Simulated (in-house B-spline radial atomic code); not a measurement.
Cm²⁶⁺: many-body perturbation calculation

Cm²⁶⁺, core [Xe] 4f14. Computed at this level: configuration interaction of two valence electrons with many-body perturbation theory for the core (screened one- and two-electron correlation potentials), Breit and QED, no-pair Dirac, B-spline basis (in-house B-spline radial atomic code).

### Input
```
basis_form = 3
Z = 96
core_configuration = [Xe] 4f14
rms_radius = 5.815319278795736
mass_number = 247
speed_of_light = 137.035999084
box_radius = 3.214
lmax = 6
intervals = 57
virtual_cutoff = 18432.0
```

Hardware: 1 CPU thread, shared host.

The run was one of a batch that the task file lists, launched with:
```bash
python <driver script> task.json out
```

The program writes its results to a structured record and prints no log; tables and figures of this report are taken from that record.

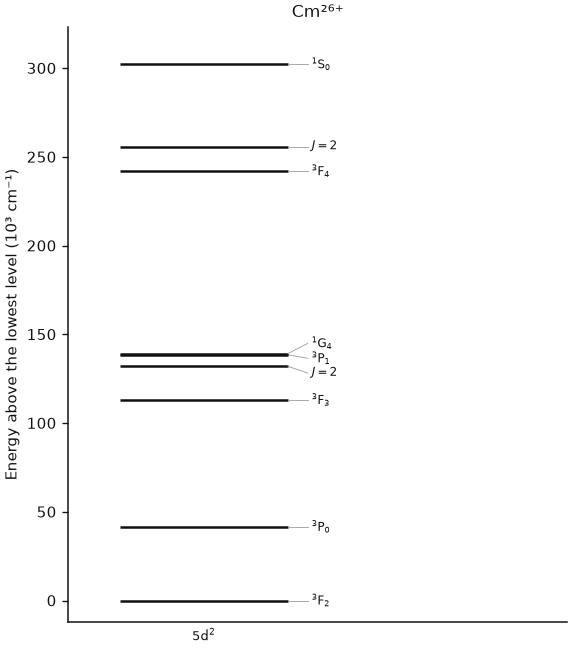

Levels of Cm XXVII (Cm²⁶⁺), two electrons outside the core [Xe] 4f¹⁴. CI+MBPT: configuration interaction in the frozen-core Dirac–Hartree–Fock potential with screened core-valence correlation, Breit and QED terms; computed with a B-spline radial code. The lowest level is 5d² ³F₂. The first excited level, 5d² ³P₀, lies at 41,500 cm⁻¹. The ground term spreads over 242,000 cm⁻¹ in the order J = 2, 3, 4, a normal multiplet. All levels drawn have even parity, so no electric dipole line joins them. The ionisation energy is 724.9 eV, against 722.3 eV from CI without core-valence correlation and a tabulated theoretical value of 723.0 eV.

| Level | E (cm⁻¹) |
| --- | --- |
| 5d² ³F₂ | 0 |
| 5d² ³P₀ | 41,480 |
| 5d² ³F₃ | 113,000 |
| 5d² J = 2 (even, mixed, level 4) | 132,000 |
| 5d² ³P₁ | 138,500 |
| 5d² ¹G₄ | 139,100 |
| 5d² ³F₄ | 241,900 |
| 5d² J = 2 (even, mixed, level 8) | 255,800 |
| 5d² ¹S₀ | 302,100 |

### Key numbers

- outcome: converged
- wall time: 55 s
